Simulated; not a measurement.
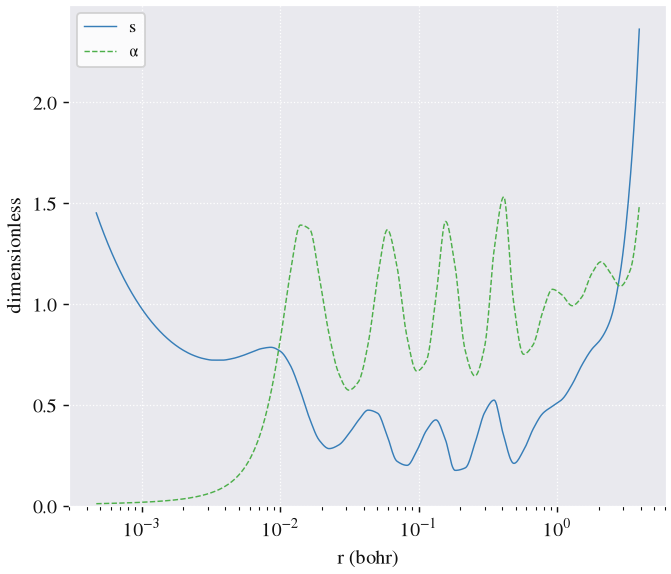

The Bh⁺ ion; electrons: [Rn] 5f14 6d4 7s2 (high spin). Theory: scalar-relativistic Kohn-Sham, PBEsol, spin-polarised, spherical densities, point nucleus (computed with the in-house radial solver).

The plot shows the reduced density gradient s and the kinetic indicator α = (τ − τW)/τunif, the ingredients of GGAs and meta-GGAs.

Question: Read the plot.

Answer: s starts near 1.45 at the inner end, has maxima between the shells at r = 0.0086 bohr (0.79), 0.043 bohr (0.47), 0.13 bohr (0.43) and 0.35 bohr (0.52), and grows in the tail, to 2.4 at 3.9 bohr. α peaks at r = 0.014 bohr (1.4), 0.060 bohr (1.4), 0.16 bohr (1.4), 0.41 bohr (1.5), 0.92 bohr (1.1) and 2.1 bohr (1.2), where shells overlap, and is small where one s orbital dominates.

Run time: the run behind this took 0.57 s on one thread (processor not recorded).
